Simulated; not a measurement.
**NaCdS (element-swapped structure): how the settings move a single-point run**

How sensitive is a single-point run of NaCdS (element-swapped structure) to its settings? A reference run comes first, then four runs with altered input.

Computed with an electronic-structure code (reference: DFT r2SCAN, plane waves, PAW, scalar-relativistic, no spin polarisation, unless a step's input says otherwise).

## (1) The system as given

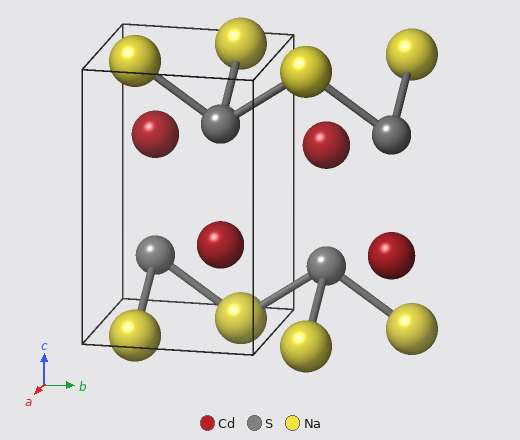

The starting structure, seen slightly off an axis (cadmium red, sulfur grey, sodium yellow). 1×2×1 cells are drawn. Atoms on the faces are drawn again on the opposite ones.

As a file:

```cif
data_structure
_symmetry_space_group_name_H-M 'P4/nmm:1'
_symmetry_Int_Tables_number 129
_cell_length_a 4.4060
_cell_length_b 4.4060
_cell_length_c 7.1406
_cell_angle_alpha 90.000
_cell_angle_beta 90.000
_cell_angle_gamma 90.000
_cell_volume 138.62
loop_
_atom_site_label
_atom_site_type_symbol
_atom_site_symmetry_multiplicity
_atom_site_Wyckoff_symbol
_atom_site_fract_x
_atom_site_fract_y
_atom_site_fract_z
_atom_site_occupancy
Cd1 Cd 2 c 0.50000 0.00000 0.65000 1
S1 S 2 c 0.50000 0.00000 0.21000 1
Na1 Na 2 a 0.00000 0.00000 0.00000 1
```

## (2) Reference

The input, input.yaml:

```yaml
crystal:
  lattice:
    - [4.40604, 0.0, 0.0]
    - [0.0, 4.40604, 0.0]
    - [0.0, 0.0, 7.140611]
  atoms:
    - { symbol: Cd, position: [0.25, 0.25, 0.65] }
    - { symbol: Cd, position: [0.75, 0.75, 0.35] }
    - { symbol: S, position: [0.25, 0.25, 0.21] }
    - { symbol: S, position: [0.75, 0.75, 0.79] }
    - { symbol: Na, position: [0.75, 0.25, 0.0] }
    - { symbol: Na, position: [0.25, 0.75, 0.0] }
  symmetry: { tolerance: 0.0003 }
kpoints:
  mp_grid: { grid: [4, 4, 3], shift: [0, 0, 0] }
magnetization:
  spin_polarized: false
scf:
  occupations: { method: cold, width: 0.054 }
hamiltonian:
  pseudopotentials: { kind: paw }
  xc: r2scan
basis:
  ecutwfc: 500
output:
  forces: true
  stress: true
  eigenvalues: true
```

On the command line:

```
dft run input.yaml --threads 1 --pin off --max-ram 2560MiB --backend cpu --events-out ev --progress --plain --runs-dir out
```

Standard output, shortened:

```text
Warning: RAYON_NUM_THREADS=1 ignored (pool sized by the plan → 1); use --threads N
[...]
Pseudopotentials: kind: paw
Pseudopotential: Cd, paw, valence charge 20, recommended cutoff 500 eV (meta_gga), Cd.paw
Pseudopotential: S, paw, valence charge 6, recommended cutoff 500 eV (meta_gga), S.paw
Pseudopotential: Na, paw, valence charge 9, recommended cutoff 500 eV (meta_gga), Na.paw
Functional definition: r2SCAN
[...]
Crystal: 6 atoms, lattice volume = 138.622 Å³
Basis set: ecut = 500 eV, 3519 PW (Γ), exchange–correlation on 144×144×216 points (64 copies of the dense FFT grid, shifted against one another)
Bands: 42, of which v1, the nominal top of the filled ones, is band 35 counted from 1 (34 counted from 0)
Symmetry: 16 space group operations
Space group: P4/nmm (ITA 129), of the structure as read, at distance tolerance 1.6e-3 Å
k-points: 12 of 48
[...]
SCF iter   1: F=—  HF=-21327.546364 eV  |F-HF|=—  |Δ(HF+E_count)|=         —  Δρ=6.69e-3  dr2=3.18e-2  dr2_τ=1.32e-2  ethr=1.77e-3  ⟨swp⟩=5.8  Hψ=1795  notcnv=0  defer=8
[...]
SCF iter  10: F=-21327.575510 eV  HF=-21327.575510 eV  |F-HF|=1.42e-9  |Δ(HF+E_count)|=   1.85e-8  S|Δr|=    0.00e0  Δρ=1.19e-6  dr2=1.43e-9  dr2_τ=9.33e-11  ethr=1.43e-10  ⟨swp⟩=7.2  Hψ=1752  notcnv=0
[...]
SCF converged after 10 iterations
Stability not checked: this state was not tested for a lower state beside it, because cold or Methfessel-Paxton smearing, or corrected tetrahedra, fill the levels in a way that the test cannot read (fill_not_monotonic; see scf.lower_state_search)
Free energy (F): -21327.575510 eV
[...]
E sigma→0 (E₀):  -21327.574657 eV
Entropy (-TS):   -0.002559 eV (-0.427 meV/atom)
Fermi energy:    6.889691 eV
[...]
--- Forces (eV/Å), atoms counted from 1 ---
  atom   1  Cd     0.00000000     0.00000000    -0.38023649
  atom   2  Cd     0.00000000     0.00000000     0.38023649
  atom   3  S      0.00000000     0.00000000     1.38147530
  atom   4  S      0.00000000     0.00000000    -1.38147530
  atom   5  Na     0.00000000     0.00000000     0.00000000
  atom   6  Na     0.00000000     0.00000000     0.00000000
[...]
--- Stress (GPa, compression-positive) ---
        0.055973       0.000000       0.000000
        0.000000       0.055973       0.000000
        0.000000       0.000000      -1.036397
  P = ⅓ Tr σ = -0.3082 GPa (-3.082 kbar)
--- Band table (eV; the first three rows and the last of 12) ---
[...]
```

Wall time 15 s (1 thread of Intel Xeon Platinum 8259CL at 2.50GHz (Skylake/Cascade Lake), shared host); peak memory 0.84 GiB.

## (3) Changing settings: xc rpbe

input.yaml: that of step 2 with these lines changed.

```diff
@@ -21,3 +21,3 @@
   pseudopotentials: { kind: paw }
-  xc: r2scan
+  xc: rpbe
 basis:
```

On the command line:

```
dft run input.yaml --threads 1 --pin off --max-ram 2560MiB --backend cpu --events-out ev --progress --plain --runs-dir out
```

Standard output:

```text
Warning: RAYON_NUM_THREADS=1 ignored (pool sized by the plan → 1); use --threads N
Engine: dft, x86_64-unknown-linux-gnu
Pseudopotentials: kind: paw
Pseudopotential: Cd, paw, valence charge 20, recommended cutoff 420 eV (normal), Cd.paw
Pseudopotential: S, paw, valence charge 6, recommended cutoff 420 eV (normal), S.paw
Pseudopotential: Na, paw, valence charge 9, recommended cutoff 420 eV (normal), Na.paw
Functional definition: RPBE
  parameter kappa = 0.804
  parameter beta = 0.06672455060314922
  exchange = rpbe_x(kappa = kappa, mu = beta*pi^2/3)
  correlation = pbe_c(beta = beta)
Crystal: 6 atoms, lattice volume = 138.622 Å³
Basis set: ecut = 500 eV, 3519 PW (Γ), exchange–correlation on 72×72×108 points (8 copies of the dense FFT grid, shifted against one another)
Bands: 42, of which v1, the nominal top of the filled ones, is band 35 counted from 1 (34 counted from 0)
Symmetry: 16 space group operations
Space group: P4/nmm (ITA 129), of the structure as read, at distance tolerance 1.6e-3 Å
k-points: 12 of 48
Non-local potential: Cd, projectors of the file, l = 0: 3, l = 1: 2, l = 2: 2, l = 3: 1
Non-local potential: S, projectors of the file, l = 0: 2, l = 1: 2, l = 2: 2
Non-local potential: Na, projectors of the file, l = 0: 3, l = 1: 2, l = 2: 1
PAW form: soft (Blöchl's): semilocal exchange-correlation on the pseudo side does not see the compensation charge
PAW frozen core: Cd, regenerated for the run's functional, and the local potential with it (the file was generated under x = pbe(κ = 0.804, μ = 0.2195149727645171), c = pbe(β = 0.06672455060314922))
PAW frozen core: S, regenerated for the run's functional, and the local potential with it (the file was generated under x = pbe(κ = 0.804, μ = 0.2195149727645171), c = pbe(β = 0.06672455060314922))
PAW frozen core: Na, regenerated for the run's functional, and the local potential with it (the file was generated under x = pbe(κ = 0.804, μ = 0.2195149727645171), c = pbe(β = 0.06672455060314922))
PAW one-centre angular grid: Cd, 590 points (default); XC on 64 Gauss nodes
PAW one-centre angular grid: S, 110 points (default); XC on 64 Gauss nodes
PAW one-centre angular grid: Na, 110 points (default); XC on 64 Gauss nodes
Initial density: superposition of atomic densities (neutral atoms: chi_scale 0, normalization atom), corrected by the library's trained network
Initial wavefunctions: pseudopotential atomic-orbital guess
Functional: x = rpbe, c = pbe(β = 0.06672455060314922)
SCF iter   1: F=—  HF=-21316.495787 eV  |F-HF|=—  |Δ(HF+E_count)|=         —  Δρ=3.36e-3  dr2=1.70e-2  ethr=1.77e-3  ⟨swp⟩=5.8  Hψ=1804  notcnv=0  defer=8
preconditioner: auto → LDOS  [insulator: Δε(μ)=0.050 eV  Ē_g=10.261 eV  σ=0.054 eV  W_gap=0.56  n_scr=36 (ndim 8)  ℏωp=19.4 eV  f_vac=0.016  D(μ)=9.57/eV (n_scr^D=108)  ε∞_Penn≈4.6  β→1.0]
SCF iter   2: F=—  HF=-21316.496204 eV  |F-HF|=—  |Δ(HF+E_count)|=   4.17e-4  S|Δr|=    0.00e0  Δρ=2.90e-3  dr2=7.29e-3  ethr=2.43e-5  ⟨swp⟩=2.1  Hψ=1058  notcnv=0  defer=24
SCF iter   3: F=—  HF=-21316.493720 eV  |F-HF|=—  |Δ(HF+E_count)|=   2.48e-3  S|Δr|=    0.00e0  Δρ=7.09e-4  dr2=1.51e-3  ethr=1.04e-5  ⟨swp⟩=2.0  Hψ=890  notcnv=0  defer=12
automatic band count: iteration 3 solves 41 bands in place of 42: the levels show a gap, and the empty bands left out lie too high to hold charge; the band table lists the bands solved (type scf.n_extra_bands for more)
SCF iter   4: F=—  HF=-21316.493610 eV  |F-HF|=—  |Δ(HF+E_count)|=   1.10e-4  S|Δr|=    0.00e0  Δρ=3.44e-4  dr2=4.29e-4  ethr=2.15e-6  ⟨swp⟩=2.0  Hψ=671  notcnv=0  defer=12
SCF iter   5: F=—  HF=-21316.493620 eV  |F-HF|=—  |Δ(HF+E_count)|=   1.01e-5  S|Δr|=    0.00e0  Δρ=1.74e-4  dr2=9.99e-5  ethr=6.12e-7  ⟨swp⟩=2.0  Hψ=783  notcnv=0  defer=12
SCF iter   6: F=—  HF=-21316.493617 eV  |F-HF|=—  |Δ(HF+E_count)|=   2.72e-6  S|Δr|=    0.00e0  Δρ=8.88e-5  dr2=3.21e-5  ethr=1.43e-7  ⟨swp⟩=2.9  Hψ=809  notcnv=0  defer=12
SCF iter   7: F=—  HF=-21316.493617 eV  |F-HF|=—  |Δ(HF+E_count)|=   4.46e-7  S|Δr|=    0.00e0  Δρ=5.19e-5  dr2=9.19e-6  ethr=4.58e-8  ⟨swp⟩=2.0  Hψ=563  notcnv=0  defer=12
SCF iter   8: F=—  HF=-21316.493615 eV  |F-HF|=—  |Δ(HF+E_count)|=   1.86e-6  S|Δr|=    0.00e0  Δρ=2.74e-5  dr2=2.00e-6  ethr=1.31e-8  ⟨swp⟩=2.0  Hψ=687  notcnv=0  defer=12
SCF iter   9: F=—  HF=-21316.493615 eV  |F-HF|=—  |Δ(HF+E_count)|=   2.03e-7  S|Δr|=    0.00e0  Δρ=8.29e-6  dr2=1.46e-7  ethr=2.85e-9  ⟨swp⟩=2.0  Hψ=688  notcnv=0  defer=12
SCF iter  10: F=-21316.493615 eV  HF=-21316.493615 eV  |F-HF|=7.97e-9  |Δ(HF+E_count)|=   1.04e-7  S|Δr|=    0.00e0  Δρ=2.72e-6  dr2=2.08e-8  ethr=1.43e-10  ⟨swp⟩=7.2  Hψ=1989  notcnv=0
SCF 1 converged in 10 iterations: F = -21316.493615 eV  dr2 = 2.08e-8
SCF converged after 10 iterations
Stability not checked: this state was not tested for a lower state beside it, because cold or Methfessel-Paxton smearing, or corrected tetrahedra, fill the levels in a way that the test cannot read (fill_not_monotonic; see scf.lower_state_search)
Free energy (F): -21316.493615 eV
Harris-Foulkes:  -21316.493615 eV  (|F-HF|=7.97e-9)
Internal energy: -21316.490928 eV  (E = F + TS)
E sigma→0 (E₀):  -21316.492719 eV
Entropy (-TS):   -0.002686 eV (-0.448 meV/atom)
Fermi energy:    7.060245 eV
--- Per-component energies (eV) ---
  E_band       = -1419.639379
  E_kinetic    = 1465.616400
  E_local      = -10163.201642  (includes V_loc(G=0)·N_el)
  E_nonlocal   = 350.753220
  E_hartree    = 4406.760602
  E_xc         = -626.587244
  E_vxc        = -716.756570  (∫ρ·V_xc dr)
  E_paw        = -9921.689221  (= ΣΔE_a)
  E_vpaw       = -1169.574163  (= ΣTr[D̂ρ^β])
  E_aug_tail   = 0.000021  (compensation charges beyond the density's cutoff)
  E_ewald      = -6827.795532
  E_core_change = -0.347533  (= ΣΔE_core)
  E_smearing   = -0.002686  (= −TS)
  E_closure    = -0.000000  (closes the sum)
  Σ components = -21316.493615   (vs F -21316.493615, Δ=0.00e0)
--- Forces (eV/Å), atoms counted from 1 ---
  atom   1  Cd     0.00000000     0.00000000    -0.38319983
  atom   2  Cd     0.00000000     0.00000000     0.38319983
  atom   3  S      0.00000000     0.00000000     1.40887097
  atom   4  S      0.00000000     0.00000000    -1.40887097
  atom   5  Na     0.00000000     0.00000000     0.00000000
  atom   6  Na     0.00000000     0.00000000    -0.00000000
  max |Σ_I F_I| component: 0.00e0 eV/Å
--- Stress (GPa, compression-positive) ---
        3.268650       0.000000       0.000000
        0.000000       3.268650       0.000000
        0.000000       0.000000       2.087239
  P = ⅓ Tr σ = 2.8748 GPa (28.748 kbar)
--- Band table (eV; the first three rows and the last of 12) ---
  k-point 0: bands = ["-95.4934", "-95.4933", "-56.5678", "-56.5672", "-56.5513", "-56.5513", "-56.5507", "-56.5507", "-44.6543", "-44.6395", "-16.4754", "-16.4754", "-16.4238", "-16.3853", "-16.3734", "-16.3734", "-5.2118", "-4.8678", "-1.4439", "-1.4159", "-1.4159", "-1.3743", "-1.3721", "-1.3324", "-1.3323", "-1.3174", "-1.3174", "-1.2517", "2.6921", "4.6833", "4.6833", "4.7183", "5.1174", "5.2102", "5.2102", "6.2256", "10.4382", "11.8330", "11.8330", "11.9117", "13.0157"]
  k-point 1: bands = ["-95.4934", "-95.4933", "-56.5678", "-56.5672", "-56.5513", "-56.5513", "-56.5507", "-56.5507", "-44.6543", "-44.6395", "-16.4754", "-16.4754", "-16.4238", "-16.3853", "-16.3734", "-16.3734", "-5.1638", "-4.9069", "-1.4423", "-1.4369", "-1.4144", "-1.4144", "-1.3717", "-1.3338", "-1.3260", "-1.3196", "-1.3196", "-1.2520", "2.6618", "4.3656", "4.8036", "4.8036", "5.0752", "5.0752", "5.7782", "6.8050", "9.1960", "11.6298", "11.8445", "11.8445", "12.1615"]
  k-point 2: bands = ["-95.4934", "-95.4933", "-56.5677", "-56.5673", "-56.5513", "-56.5512", "-56.5508", "-56.5508", "-44.6521", "-44.6416", "-16.4649", "-16.4604", "-16.4171", "-16.3934", "-16.3894", "-16.3883", "-5.0907", "-4.8432", "-1.4253", "-1.4229", "-1.4209", "-1.3990", "-1.3772", "-1.3513", "-1.3243", "-1.3005", "-1.2826", "-1.2718", "2.9474", "3.4735", "3.8092", "4.8833", "4.9123", "5.2975", "6.6611", "7.0892", "10.1659", "10.8416", "11.7508", "11.8588", "12.4756"]
  k-point 11: bands = ["-95.4933", "-95.4933", "-56.5675", "-56.5675", "-56.5515", "-56.5515", "-56.5507", "-56.5507", "-44.6467", "-44.6467", "-16.5024", "-16.5024", "-16.4016", "-16.4016", "-16.3614", "-16.3614", "-4.8032", "-4.8032", "-1.4596", "-1.4596", "-1.3546", "-1.3546", "-1.3403", "-1.3403", "-1.2838", "-1.2838", "-1.2642", "-1.2642", "3.6786", "3.6786", "4.1894", "4.1894", "4.2132", "4.2132", "6.3337", "6.3337", "9.8102", "9.8102", "10.4136", "10.4136", "12.9592"]
```

Run time: 7 s. Hardware: 1 thread of Intel Xeon Platinum 8259CL at 2.50GHz (Skylake/Cascade Lake), shared host; peak memory 0.56 GiB.

After a change of functional the difference of the totals has no physical meaning; the pressure goes from -0.3 to 2.9 GPa and the largest force goes from 1.38 to 1.41 eV/Å. At this fixed cell a higher pressure means that this functional prefers a larger volume than the reference. Cost: 7 s against 15 s.

(Part 1 of 2 ends here.)
